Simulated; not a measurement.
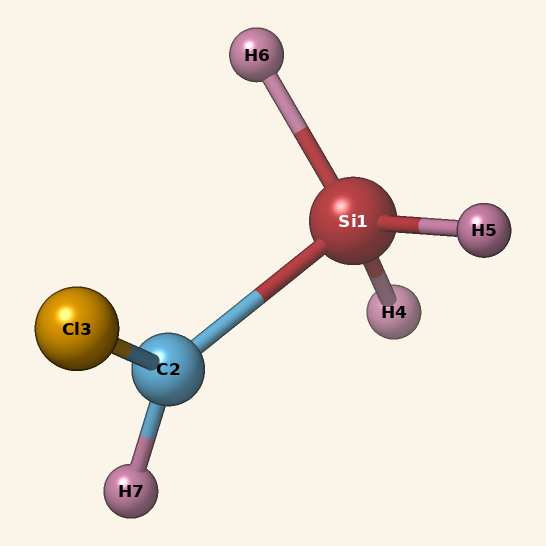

Simulated data, not a measurement (program: the program).

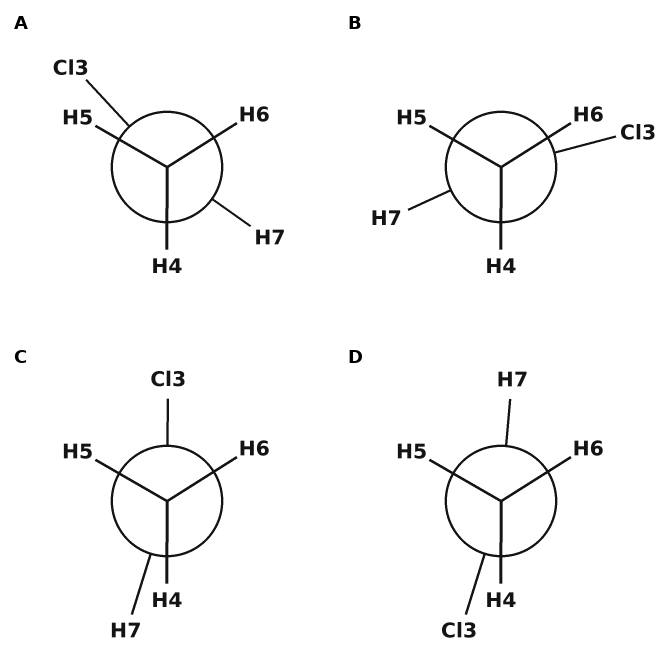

Depth is shown by fading: the farther an atom, the more it takes the colour of the background. Bonds that would overlap in a projection are set slightly apart. State: charge +1, singlet. Geometry: atoms displaced at random (about 0.03 Å) from a stationary point of GFN2-xTB.

Which Newman projection shows the view along Si1–C2, with Si1 in front?

C. The torsion angle H4–Si1–C2–Cl3 is −179°, antiperiplanar (anti).

Cost: the CCSD(T)/def2-TZVPP run behind this (7 atoms in its input) took 46 s (wall time) on 4 threads (processor not recorded). The program was a development build.
